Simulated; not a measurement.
# AlAs: density of states around the gap, and what it means for S

AlAs, cubic, space group F4̄3m (No. 216); a = 5.676 Å. Bands from the unnamed code (r²SCAN and spin–orbit coupling, 18 × 18 × 18 k-points) were interpolated to a fine mesh. The Boltzmann equation is solved for rigid bands with a constant relaxation time τ.

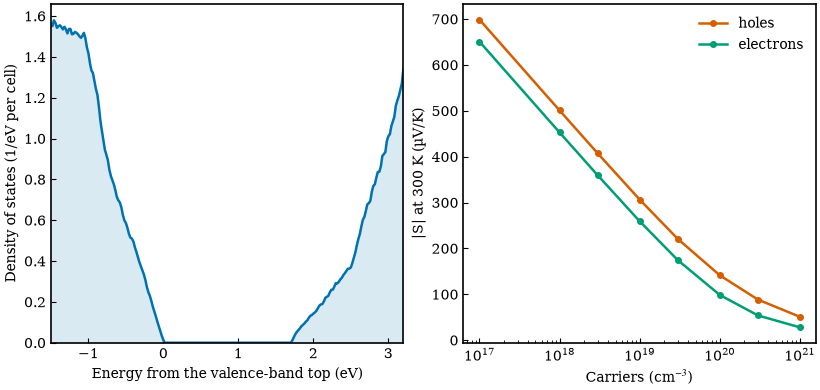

The computed gap is 1.72 eV; gaps from r²SCAN are as a rule too small. Within 0.3 eV of the edges of the gap the cell has 0.057 states below and 0.027 above, both spins counted. Where an edge holds more states, the same number of carriers leaves the Fermi level further out of the band, so |S| is larger for holes: 142 against 99 µV/K for electrons at 10²⁰ cm⁻³.

Measured cost of this study's runs, whether or not they are used above (unnamed code, AlAs, 2 atoms, cutoff 500 eV), all on 4 threads of Arm Neoverse V1, shared host:

| run | level | k-mesh | dense mesh | runs | wall time |
| --- | --- | --- | --- | --- | --- |
| SCF | r2SCAN | 6×6×6 | – | 1 | 1.1 s |
| cell relaxation | r2SCAN | 8×8×8 | – | 2 | 2.9 to 4.9 s each |
| SCF, dense-mesh levels and bands, from a saved state | r2SCAN | 8×8×8 | 18×18×18 | 1 | 5.5 s |
| SCF and states at listed k-points, from a saved state | r2SCAN | 8×8×8 | – | 1 | 5.4 s |
| SCF | r2SCAN, spin-orbit | 8×8×8 | – | 1 | 6 s |
| SCF, dense-mesh levels and bands, from a saved state | r2SCAN, spin-orbit | 8×8×8 | 18×18×18 | 1 | 28 s |
| SCF and states at listed k-points, from a saved state | r2SCAN, spin-orbit | 8×8×8 | – | 1 | 27 s |

Each time is that of one step. Some steps read the files of earlier runs, which need not all be listed here.
